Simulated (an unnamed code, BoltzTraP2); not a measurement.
# Strain and the band edges of Ga2SbP (invented, CuAu-ordered zincblende type)

Aim: how do the band edges of Ga2SbP (invented, CuAu-ordered zincblende type) move and split under small strains? The cell was relaxed beforehand at this level; its volume lies 2.5 % over that of the starting entry.

Main program and level: unnamed code; DFT PBEsol, scalar-relativistic, plane waves, PAW.

## 1. Starting point

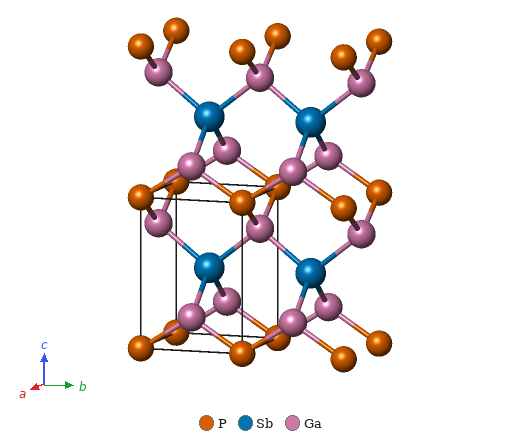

Start, viewed slightly off an axis; phosphorus orange, antimony blue, gallium pink. 1×2×2 cells are drawn. Some periodic images of atoms are drawn too.

## 2. Tight relaxation

The runs that follow take small differences, which need a base closer to rest than an ordinary relaxation gives.

The input, input.yaml:

```yaml
crystal:
  lattice:
    - [4.0754068033, 0.0, 0.0]
    - [0.0, 4.0754068033, 0.0]
    - [0.0, 0.0, 5.7962837541]
  atoms:
    - { symbol: P, position: [0.0, 0.0, 0.0] }
    - { symbol: Sb, position: [0.5, 0.5, 0.5] }
    - { symbol: Ga, position: [0.0, 0.5, 0.2234816181] }
    - { symbol: Ga, position: [0.5, 0.0, 0.7765183819] }
kpoints:
  mp_grid: { grid: [10, 10, 6] }
hamiltonian:
  xc: pbesol
scf:
  occupations: { method: gaussian, width: 0.01 }
output:
  forces: true
  stress: true
  eigenvalues: true
relax:
  adjacent_minimum: "off"
  f_tol: 0.001
  max_steps: 60
  cell: { stress_tol: 0.01 }
```

Command:

```console
> dft run input.yaml --threads 2 --pin off --max-ram 5120MiB --backend cpu --events-out ev --progress --plain --runs-dir out
```

Numbers of over 12 decimals in the logs are rounded to 6 here.

The program printed:

```text
Engine: dft, x86_64-unknown-linux-gnu
Pseudopotentials: kind: paw
Pseudopotential: P, paw, valence charge 5, recommended cutoff 420 eV (normal), P.paw
Pseudopotential: Sb, paw, valence charge 15, recommended cutoff 420 eV (normal), Sb.paw
Pseudopotential: Ga, paw, valence charge 13, recommended cutoff 420 eV (normal), Ga.paw
Functional definition: PBEsol
  exchange = pbesol_x
[...]
F+E_penalty+E_count = -14635.30715995 eV   max|allowed force component| = 9.034e-4 eV/Å   (the final SCF, on the basis selected at the relaxed cell)
  cell:  # Å, volume = 96.2446 Å³
    - [4.075459, 0.0, 0]
    - [0.0, 4.075459, 0]
    - [0, 0, 5.794598]
  atoms:
    - { symbol: P, position: [0, 0, 0] }
    - { symbol: Sb, position: [0.5, 0.5, 0.5] }
    - { symbol: Ga, position: [0, 0.5, 0.223467] }
    - { symbol: Ga, position: [0.5, 0, 0.776533] }
[key lines of the parts left out:]
SCF converged after 8 iterations
Free energy (F): -14635.307160 eV
Fermi energy:    7.754985 eV
P = ⅓ Tr σ = -0.0009 GPa (-0.009 kbar)
```

Wall time 18 s (2 threads of Intel Xeon 6975P-C (Granite Rapids), shared host); peak memory 0.56 GiB.

Little changed from the start: no atom moved by 0.005 Å and no cell edge by 0.1 %.

This step gave:

```
free energy                         : -14635.3072 eV
pressure                            : -8.80e-4 GPa
energy per atom                     : -3658.8268 eV
volume per atom                     : 24.06 Å³
VBM k                               : 0, 0, 0
CBM k                               : 0, 0, 0
gap on the ground-state mesh        : 0.09879 eV
direct gap on the ground-state mesh : 0.09879 eV
```

## 3. Effective masses

The curvature is taken from levels at small steps around each extremum, in 13 directions and at two step lengths.

The input, input.yaml:

```yaml
crystal:
  lattice:
    - [4.0754586524, 0.0, 0.0]
    - [0.0, 4.0754586524, 0.0]
    - [0.0, 0.0, 5.7945981368]
  atoms:
    - { symbol: P, position: [0.0, 0.0, 0.0] }
    - { symbol: Sb, position: [0.5, 0.5, 0.5] }
    - { symbol: Ga, position: [0.0, 0.5, 0.2234669371] }
    - { symbol: Ga, position: [0.5, 0.0, 0.7765330629] }
kpoints:
  mp_grid: { grid: [10, 10, 6] }
hamiltonian:
  xc: pbesol
scf:
  occupations: { method: gaussian, width: 0.01 }
  n_extra_bands: 10
output:
  eigenvalues: true
  eigenstates:
    kpoints:
      - [0.0, 0.0, 0.0]
      - [0.005189035, 0.0, 0.0]
      - [0.0, 0.005189035, 0.0]
      - [0.0, 0.0, 0.007377911]
      - [0.003669202, 0.003669202, 0.0]
      - [0.003669202, -0.003669202, 0.0]
      - [0.003669202, 0.0, 0.005216971]
      - [0.003669202, 0.0, -0.005216971]
      [... 257 more points cut here ...]
checkpoint:
  read: start.run
  write: ck
  compress: false
  write_wavefunctions: false
  write_every: 100000
```

The program printed:

```text
Warning: checkpoint.read: basis.xc_grid differs: saved 2, current 1 (points along each axis for each point of the dense box; where the key is left out runs that use forces, runs that use the stress, dielectric runs by a finite field, finite-displacement phonons, runs of phonons.displacement_patterns under a GGA or a meta-GGA, phonons by method: dfpt, dielectric runs by the response, runs on support functions, runs on [...]
[...]
--- Band table (eV; the first three rows and the last of 84) ---
  k-point 0: bands = [... 19 lower, 4.6470, 7.4407, 7.7052, 7.7052, 7.8040, 8.5684, 9.3601, 10.7943, ... 6 higher]
  k-point 1: bands = [... 19 lower, 4.7329, 6.3043, 7.3827, 7.3827, 8.3287, 8.8974, 9.7473, 10.7587, ... 6 higher]
  k-point 2: bands = [... 19 lower, 4.9501, 4.9501, 6.8084, 6.8084, 8.4931, 9.3107, 10.1182, 11.0299, ... 6 higher]
  k-point 83: bands = [... 19 lower, 3.9854, 3.9854, 4.0967, 4.2034, 11.5697, 11.5697, 11.7226, 12.0666, ... 6 higher]
[key lines of the parts left out:]
SCF converged after 3 iterations
Free energy (F): -14635.307156 eV
Fermi energy:    7.754984 eV
```

The job ended after 18 s (2 threads; peak memory 0.71 GiB; 35 s of CPU time).

Numbers from this step:

* gap: 0.0988 eV
* gap on the ground-state mesh: 0.09878 eV
* direct gap on the ground-state mesh: 0.09878 eV
* least direct gap at the extrema: 0.0988 eV

Principal masses from central differences at 0.008 and 0.03 1/Å; none where several bands meet, where no mass tensor could be fitted or where the gap at the point is too small for a parabola. Band extrema:

| band | point | k1 | k2 | k3 | valleys in the zone | degeneracy | E - E_VBM (eV) | direct gap there (eV) | m1 (m_e) | m2 (m_e) | m3 (m_e) | DOS mass of one valley (m_e) | conductivity mass (m_e) | non-parabolicity (1/eV) |
| --- | --- | --- | --- | --- | --- | --- | --- | --- | --- | --- | --- | --- | --- | --- |
| conduction | Γ | 0 | 0 | 0 | 1 | 1 | 0.0988 | 0.0988 | - | - | - | - | - | - |
| conduction | R | 0 | -0.5 | -0.5 | 2 | 1 | 0.2378 | 0.7682 | 0.119 | 0.154 | 0.229 | 0.161 | 0.156 | 1 |
| conduction | M | -0.5 | -0.5 | 0 | 1 | 1 | 0.7391 | 3.274 | 0.177 | 0.391 | 0.391 | 0.3 | 0.278 | - |
| valence | Γ | 0 | 0 | 0 | 1 | 2 | 0 | 0.0988 | - | - | - | - | - | - |
| valence | R | 0 | -0.5 | -0.5 | 2 | 1 | -0.5304 | 0.7682 | 0.0756 | 1.12 | 2.81 | 0.619 | 0.207 | 1.1 |

The refined gap is 0.099 eV, within a few meV of the value on the ground-state mesh. Spin–orbit coupling is left out, and with these heavy atoms it can move the edges and change the masses.

## 4. Strained cell: uniform, +0.5 %

Uniform scaling of the cell gives the volume potentials and the stiffness against it.

The cell differs from the one that the last finished run ended in (a 4.075 → 4.096 Å, b 4.075 → 4.096 Å, c 5.795 → 5.824 Å).

The input, input.yaml:

```yaml
crystal:
  lattice:
    - [4.0958359457, 0.0, 0.0]
    - [0.0, 4.0958359457, 0.0]
    - [0.0, 0.0, 5.8235711275]
  atoms:
    - { symbol: P, position: [0.0, 0.0, 0.0] }
    - { symbol: Sb, position: [0.5, 0.5, 0.5] }
    - { symbol: Ga, position: [0.0, 0.5, 0.2234669371] }
    - { symbol: Ga, position: [0.5, 0.0, 0.7765330629] }
kpoints:
  mp_grid: { grid: [8, 8, 6] }
hamiltonian:
  xc: pbesol
scf:
  occupations: { method: gaussian, width: 0.01 }
  n_extra_bands: 8
output:
  forces: true
  stress: true
  eigenvalues: true
  eigenstates:
    kpoints:
      - [0.0, 0.0, 0.0]
      - [0.0, 0.5, 0.5]
      - [0.5, 0.0, 0.5]
      - [0.5, 0.5, 0.0]
      - [0.0, 0.0, 0.0]
  write_potential: true
  volumetric_format: npy
relax:
  adjacent_minimum: "off"
  f_tol: 0.002
  max_steps: 30
```

The program printed:

```text
[...]
k-point 59: bands = [... 19 lower, 3.8613, 3.8613, 3.9740, 4.0812, 11.3195, 11.3195, 11.5259, 11.8662, ... 4 higher]
--- Relaxed structure (3 steps of the walk, 3 accepted, 0 SCFs on fresh bases) ---
  F+E_penalty+E_count = -14635.29965221 eV   max|allowed force component| = 1.509e-5 eV/Å
  atoms:
    - { symbol: P, position: [0, 0.0, 0] }
    - { symbol: Sb, position: [0.5, 0.5, 0.500000] }
    - { symbol: Ga, position: [0, 0.5, 0.223751] }
    - { symbol: Ga, position: [0.5, 0.0, 0.776249] }
[key lines of the parts left out:]
SCF converged after 3 iterations
Free energy (F): -14635.299652 eV
Fermi energy:    7.532415 eV
P = ⅓ Tr σ = -0.9454 GPa (-9.454 kbar)
```

The job ended after 13 s (2 threads; peak memory 0.53 GiB).

No atom moved by 0.005 Å in the relaxation.

From the run's Fermi level; bands 1 to 23 are filled. Levels at the listed points:

| k1 | k2 | k3 | band 21 (eV) | band 22 (eV) | band 23 (eV) | band 24 (eV) | band 25 (eV) | band 26 (eV) |
| --- | --- | --- | --- | --- | --- | --- | --- | --- |
| 0 | 0 | 0 | -0.2841 | -0.0241 | -0.0241 | 0.0227 | 0.8645 | 1.605 |
| 0 | 0.5 | 0.5 | -1.442 | -1.323 | -0.5443 | 0.1891 | 1.046 | 3.562 |
| 0.5 | 0 | 0.5 | -1.442 | -1.323 | -0.5443 | 0.1891 | 1.046 | 3.562 |
| 0.5 | 0.5 | 0 | -2.842 | -2.842 | -2.513 | 0.7555 | 1.02 | 1.02 |
| 0 | 0 | 0 | -0.2841 | -0.0241 | -0.0241 | 0.0227 | 0.8645 | 1.605 |

The pressure is -0.95 GPa.

## 5. Strained cell: uniform, -0.5 %

The opposite sign, so that central differences cancel the even orders.

The cell differs from the one that the last finished run ended in (a 4.096 → 4.055 Å, b 4.096 → 4.055 Å, c 5.824 → 5.766 Å).

Edit input.yaml of step 4 so:

```diff
@@ -2,5 +2,5 @@
   lattice:
-    - [4.0958359457, 0.0, 0.0]
-    - [0.0, 4.0958359457, 0.0]
-    - [0.0, 0.0, 5.8235711275]
+    - [4.0550813592, 0.0, 0.0]
+    - [0.0, 4.0550813592, 0.0]
+    - [0.0, 0.0, 5.7656251461]
   atoms:
```

The program printed:

```text
[...]
Crystal: 4 atoms, lattice volume = 94.808 Å³
Basis set: ecut = 420 eV, 1875 PW (Γ), exchange–correlation on 60×60×80 points (8 copies of the dense FFT grid, shifted against one another)
Bands: 31, of which v1, the nominal top of the filled ones, is band 23 counted from 1 (22 counted from 0)
Symmetry: 8 space group operations
[...]
k-point 59: bands = [... 19 lower, 4.1129, 4.1129, 4.2220, 4.3285, 11.8249, 11.8249, 11.9233, 12.2721, ... 4 higher]
--- Relaxed structure (3 steps of the walk, 3 accepted, 0 SCFs on fresh bases) ---
  F+E_penalty+E_count = -14635.29965573 eV   max|allowed force component| = 1.563e-5 eV/Å
  atoms:
    - { symbol: P, position: [0, 0.0, 0] }
    - { symbol: Sb, position: [0.5, 0.5, 0.500000] }
    - { symbol: Ga, position: [0, 0.5, 0.223205] }
    - { symbol: Ga, position: [0.5, 0.0, 0.776795] }
[key lines of the parts left out:]
SCF converged after 4 iterations
Free energy (F): -14635.299656 eV
Fermi energy:    7.979762 eV
P = ⅓ Tr σ = 1.0012 GPa (10.012 kbar)
```

The job ended after 12 s (2 threads; peak memory 0.52 GiB).

No atom moved by 0.005 Å in the relaxation.

From the run's Fermi level; bands 1 to 23 are filled. Levels at the listed points:

| k1 | k2 | k3 | band 21 (eV) | band 22 (eV) | band 23 (eV) | band 24 (eV) | band 25 (eV) | band 26 (eV) |
| --- | --- | --- | --- | --- | --- | --- | --- | --- |
| 0 | 0 | 0 | -0.3419 | -0.0721 | -0.0721 | 0.0716 | 0.7636 | 1.615 |
| 0 | 0.5 | 0.5 | -1.549 | -1.422 | -0.6131 | 0.19 | 1.081 | 3.483 |
| 0.5 | 0 | 0.5 | -1.549 | -1.422 | -0.6131 | 0.19 | 1.081 | 3.483 |
| 0.5 | 0.5 | 0 | -3.002 | -3.002 | -2.655 | 0.6253 | 0.9339 | 0.9339 |
| 0 | 0 | 0 | -0.3419 | -0.0721 | -0.0721 | 0.0716 | 0.7636 | 1.615 |

The pressure is 1.00 GPa.

## 6. Strained cell: along x, +0.5 %

A stretch along x gives the potentials and stresses for that axis.

The cell differs from the one that the last finished run ended in (a 4.055 → 4.096 Å, b 4.055 → 4.075 Å, c 5.766 → 5.795 Å).

Edit input.yaml of step 5 so:

```diff
@@ -2,5 +2,5 @@
   lattice:
-    - [4.0550813592, 0.0, 0.0]
-    - [0.0, 4.0550813592, 0.0]
-    - [0.0, 0.0, 5.7656251461]
+    - [4.0958359457, 0.0, 0.0]
+    - [0.0, 4.0754586524, 0.0]
+    - [0.0, 0.0, 5.7945981368]
   atoms:
```

The program printed:

```text
[...]
Crystal: 4 atoms, lattice volume = 96.726 Å³
Basis set: ecut = 420 eV, 1891 PW (Γ), exchange–correlation on 60×60×80 points (8 copies of the dense FFT grid, shifted against one another)
Bands: 31, of which v1, the nominal top of the filled ones, is band 23 counted from 1 (22 counted from 0)
Symmetry: 4 space group operations
[...]
k-point 99: bands = [... 19 lower, 3.9417, 3.9468, 4.0574, 4.1598, 11.4915, 11.5154, 11.6701, 12.0168, ... 4 higher]
--- Relaxed structure (5 steps of the walk, 5 accepted, 0 SCFs on fresh bases) ---
  F+E_penalty+E_count = -14635.30312101 eV   max|allowed force component| = 4.606e-5 eV/Å
  atoms:
    - { symbol: P, position: [0.0, 0.0, -0.000287297] }
    - { symbol: Sb, position: [0.5, 0.5, 0.499608] }
    - { symbol: Ga, position: [0.0, 0.5, 0.223891] }
    - { symbol: Ga, position: [0.5, 0.0, 0.776789] }
[key lines of the parts left out:]
SCF converged after 2 iterations
Free energy (F): -14635.303121 eV
Fermi energy:    7.686640 eV
P = ⅓ Tr σ = -0.3266 GPa (-3.266 kbar)
```

It took 29 s on 2 threads; peak memory 0.6 GiB.

No atom moved by 0.005 Å in the relaxation.

From the run's Fermi level; bands 1 to 23 are filled. Levels at the listed points:

| k1 | k2 | k3 | band 21 (eV) | band 22 (eV) | band 23 (eV) | band 24 (eV) | band 25 (eV) | band 26 (eV) |
| --- | --- | --- | --- | --- | --- | --- | --- | --- |
| 0 | 0 | 0 | -0.3015 | -0.0749 | -0.0309 | 0.0309 | 0.8118 | 1.591 |
| 0 | 0.5 | 0.5 | -1.479 | -1.358 | -0.6098 | 0.1525 | 1.035 | 3.539 |
| 0.5 | 0 | 0.5 | -1.469 | -1.349 | -0.5623 | 0.2057 | 1.074 | 3.542 |
| 0.5 | 0.5 | 0 | -2.896 | -2.895 | -2.563 | 0.7112 | 0.9869 | 0.998 |
| 0 | 0 | 0 | -0.3015 | -0.0749 | -0.0309 | 0.0309 | 0.8118 | 1.591 |

## 7. Strained cell: along x, -0.5 %

The opposite sign, so that central differences cancel the even orders.

The cell differs from the one that the last finished run ended in (a 4.096 → 4.055 Å).

Edit input.yaml of step 6 so:

```diff
@@ -2,3 +2,3 @@
   lattice:
-    - [4.0958359457, 0.0, 0.0]
+    - [4.0550813592, 0.0, 0.0]
     - [0.0, 4.0754586524, 0.0]
```

The program printed:

```text
[...]
Crystal: 4 atoms, lattice volume = 95.763 Å³
Basis set: ecut = 420 eV, 1875 PW (Γ), exchange–correlation on 60×60×80 points (8 copies of the dense FFT grid, shifted against one another)
Bands: 31, of which v1, the nominal top of the filled ones, is band 23 counted from 1 (22 counted from 0)
Symmetry: 4 space group operations
[...]
k-point 99: bands = [... 19 lower, 4.0254, 4.0304, 4.1365, 4.2482, 11.6251, 11.6490, 11.7757, 12.1179, ... 4 higher]
--- Relaxed structure (5 steps of the walk, 5 accepted, 0 SCFs on fresh bases) ---
  F+E_penalty+E_count = -14635.30307629 eV   max|allowed force component| = 6.897e-5 eV/Å
  atoms:
    - { symbol: P, position: [0.0, 0.0, 0.000299471] }
    - { symbol: Sb, position: [0.5, 0.5, 0.500399] }
    - { symbol: Ga, position: [0.0, 0.5, 0.223061] }
    - { symbol: Ga, position: [0.5, 0.0, 0.776241] }
[key lines of the parts left out:]
SCF converged after 2 iterations
Free energy (F): -14635.303076 eV
Fermi energy:    7.845664 eV
P = ⅓ Tr σ = 0.3192 GPa (3.192 kbar)
```

Elapsed: 28 s, on 2 threads; peak memory 0.61 GiB.

No atom moved by 0.005 Å in the relaxation.

From the run's Fermi level; bands 1 to 23 are filled. Levels at the listed points:

| k1 | k2 | k3 | band 21 (eV) | band 22 (eV) | band 23 (eV) | band 24 (eV) | band 25 (eV) | band 26 (eV) |
| --- | --- | --- | --- | --- | --- | --- | --- | --- |
| 0 | 0 | 0 | -0.3493 | -0.0895 | -0.0435 | 0.0435 | 0.7951 | 1.599 |
| 0 | 0.5 | 0.5 | -1.536 | -1.411 | -0.5696 | 0.2028 | 1.066 | 3.484 |
| 0.5 | 0 | 0.5 | -1.545 | -1.419 | -0.6186 | 0.1489 | 1.028 | 3.478 |
| 0.5 | 0.5 | 0 | -2.972 | -2.971 | -2.627 | 0.6467 | 0.9337 | 0.9448 |
| 0 | 0 | 0 | -0.3493 | -0.0895 | -0.0435 | 0.0435 | 0.7951 | 1.599 |

## 8. Strained cell: along z, +0.5 %

A stretch along z gives the potentials and stresses for that axis.

The cell differs from the one that the last finished run ended in (a 4.055 → 4.075 Å, c 5.795 → 5.824 Å).

Edit input.yaml of step 7 so:

```diff
@@ -2,5 +2,5 @@
   lattice:
-    - [4.0550813592, 0.0, 0.0]
+    - [4.0754586524, 0.0, 0.0]
     - [0.0, 4.0754586524, 0.0]
-    - [0.0, 0.0, 5.7945981368]
+    - [0.0, 0.0, 5.8235711275]
   atoms:
```

The program printed:

```text
[...]
Crystal: 4 atoms, lattice volume = 96.726 Å³
Basis set: ecut = 420 eV, 1891 PW (Γ), exchange–correlation on 60×60×80 points (8 copies of the dense FFT grid, shifted against one another)
Bands: 31, of which v1, the nominal top of the filled ones, is band 23 counted from 1 (22 counted from 0)
Symmetry: 8 space group operations
[...]
k-point 59: bands = [... 19 lower, 3.9440, 3.9440, 4.0520, 4.1687, 11.4517, 11.4517, 11.6304, 11.9661, ... 4 higher]
--- Relaxed structure (3 steps of the walk, 3 accepted, 0 SCFs on fresh bases) ---
  F+E_penalty+E_count = -14635.30315482 eV   max|allowed force component| = 1.235e-5 eV/Å
  atoms:
    - { symbol: P, position: [0, 0.0, 0.0] }
    - { symbol: Sb, position: [0.5, 0.5, 0.500000] }
    - { symbol: Ga, position: [0, 0.5, 0.223609] }
    - { symbol: Ga, position: [0.5, 0.0, 0.776391] }
[key lines of the parts left out:]
SCF converged after 3 iterations
Free energy (F): -14635.303155 eV
Fermi energy:    7.690141 eV
P = ⅓ Tr σ = -0.3311 GPa (-3.311 kbar)
```

Elapsed: 12 s, on 2 threads; peak memory 0.53 GiB.

From the run's Fermi level; bands 1 to 23 are filled. Levels at the listed points:

| k1 | k2 | k3 | band 21 (eV) | band 22 (eV) | band 23 (eV) | band 24 (eV) | band 25 (eV) | band 26 (eV) |
| --- | --- | --- | --- | --- | --- | --- | --- | --- |
| 0 | 0 | 0 | -0.3325 | -0.0381 | -0.0381 | 0.0372 | 0.8476 | 1.609 |
| 0 | 0.5 | 0.5 | -1.509 | -1.385 | -0.5527 | 0.1847 | 1.038 | 3.503 |
| 0.5 | 0 | 0.5 | -1.509 | -1.385 | -0.5527 | 0.1847 | 1.038 | 3.503 |
| 0.5 | 0.5 | 0 | -2.918 | -2.918 | -2.576 | 0.691 | 0.9675 | 0.9675 |
| 0 | 0 | 0 | -0.3325 | -0.0381 | -0.0381 | 0.0372 | 0.8476 | 1.609 |

[end of part 1 of 2]

[Launcher and loader lines and one remark on files are left out of these logs.]

[Logs are printed without paths, hosts, clocks, repeated set-up lines and the standing remarks that a program may print on its own settings, such as how far it seeks lower states.]

[Hosts, paths, dates, database ids (printed as entryN), source tags and the programs' standing remarks are cut or masked in the printed files.]
